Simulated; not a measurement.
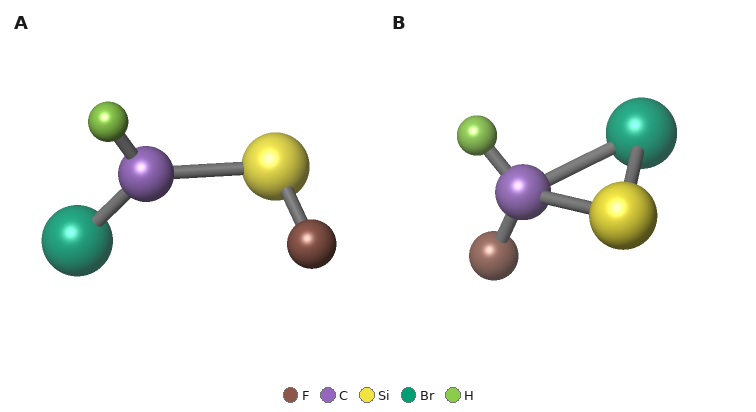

2 stationary structures of one formula. The species has charge +1 and is a spin singlet. Geometries: PBE0-D4/def2-TZVP. Electronic energies: RHF-CCSD(T) (frozen core)/def2-TZVPP, without zero-point energy. No frequency run is at hand to confirm each as a minimum.

**Rank them by energy, lowest first.**

A is lowest (C1); B lies 23.8 kJ/mol above it (C1).

Cost: of two timed runs behind this (CCSD(T)/def2-TZVPP; inputs of 5 atoms), the shorter took 47 s of wall time and the longer 49 s, on 2 threads of Intel Xeon Platinum 8259CL. The hosts were shared, and the program was a development build.
